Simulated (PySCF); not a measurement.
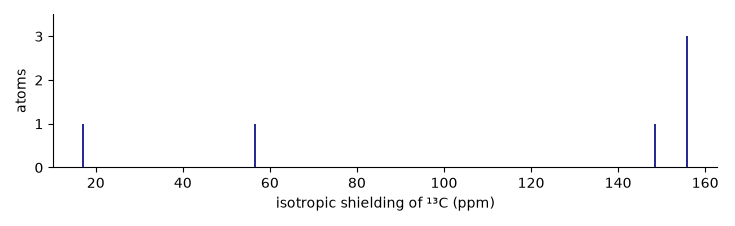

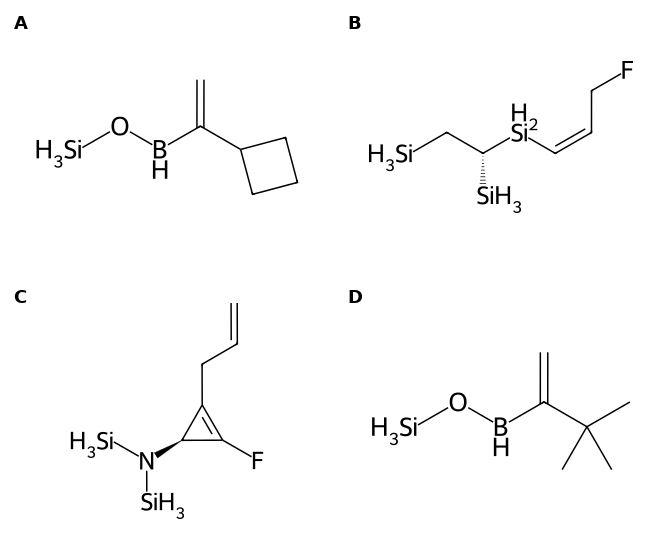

The sticks are computed shieldings of one of the molecules, for one fixed geometry (GFN2-xTB) with near-equal lines merged to their mean. Low shielding means a high chemical shift. Method: GIAO PBE0/pcSseg-1 NMR shielding, non-relativistic, gas phase (PySCF 2.14.0).

**Which molecule gives this pattern?**

D, `C=C(BO[SiH3])C(C)(C)C`. Its 6 C atoms give lines at 17.1, 56.6, 148.4, 155.8 (3 atoms) ppm.

The geometry is semi-empirical. Around B, Si such bond lengths and angles can be off by a tenth of an ångström or more and by several degrees, and values that hang on the shape move with them.

Time and hardware: 4 timed runs behind this (PBE0/pcSseg-1 NMR shielding; inputs of 22 to 24 atoms) took 89 s to 2.4 min of wall time each, on one thread of Arm Neoverse N1. The hosts were shared with other jobs.
